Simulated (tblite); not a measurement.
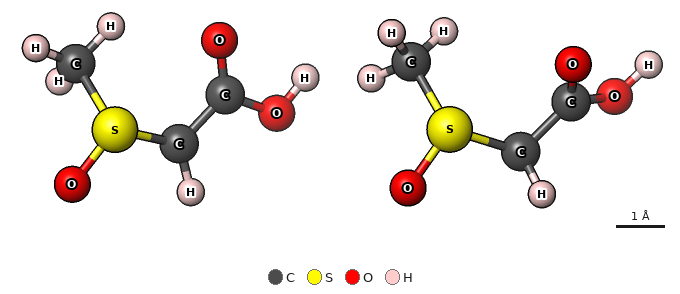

Two geometries of C3H5O3S (multiplicity 2), drawn at one scale. One is the start of a relaxation, the other its converged end. A ball-and-stick model, seen at a tilt.

Level of theory: tblite, GFN2-xTB geometry optimisation, gas phase. 

Which of the two is the end point?

The left one is the relaxed one. After 82 geometry steps the energy has fallen by 30.9 kcal/mol. The largest move after the best rigid fit is that of an O atom, 0.87 Å. Largest moves by element: O 0.87 Å, H 0.67 Å, S 0.32 Å, C 0.21 Å. Near-neighbour distances that change, for instance: C–S 1.783 → 1.854 Å, C–C 1.494 → 1.425 Å, O–S 1.512 → 1.459 Å, C–O 1.397 → 1.350 Å. Bond angles that change, for instance: C–O–H 124.6° → 109.5°, C–C–H 106.1° → 120.2°, C–S–C 113.7° → 100.1°. Among other motions, groups turn about C–S by about 30°.

Time and hardware: the GFN2-xTB geometry optimisation behind this (12 atoms in its input) took 0.45 s of wall time on one thread of Arm Neoverse V1, with a peak memory of 0.18 GiB. The host was shared with other jobs, which can slow a run.
